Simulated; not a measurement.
All-electron atom: Am LIV in [Kr] 4d6. Calculated with a radial shooting solver on a logarithmic mesh with Libxc functionals: scalar-relativistic Kohn-Sham, PBE, spin-polarised, spherical densities, finite nucleus; open shells are filled with parallel spins first (spin-orbit coupling, left out, can overturn this in heavy ions); Fermi nuclear charge, rms radius 5.9048 fm.

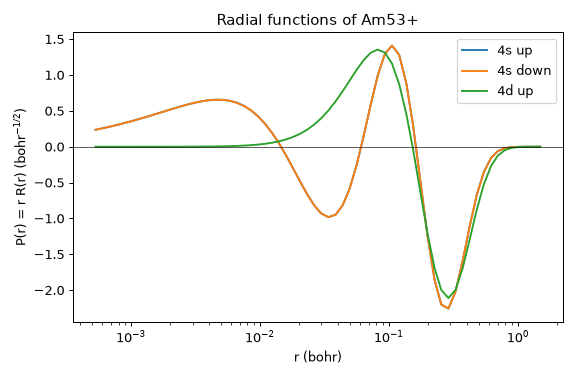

The figure shows P(r) = r R(r) for 4s up, 4s down, 4d up. 4s up: eigenvalue -3980.9 eV, 3 radial nodes at r = 0.0146, 0.0609, 0.162 bohr, <r> = 0.283 bohr, 90 % of the charge inside 0.401 bohr. 4s down: eigenvalue -3966.3 eV, 3 radial nodes at r = 0.0146, 0.0609, 0.162 bohr, <r> = 0.283 bohr, 90 % of the charge inside 0.401 bohr. 4d up: eigenvalue -3180.6 eV, 1 radial node at r = 0.153 bohr, <r> = 0.297 bohr, 90 % of the charge inside 0.432 bohr.

Timing: the run behind this took 0.21 s (wall time) on one thread (processor not recorded).
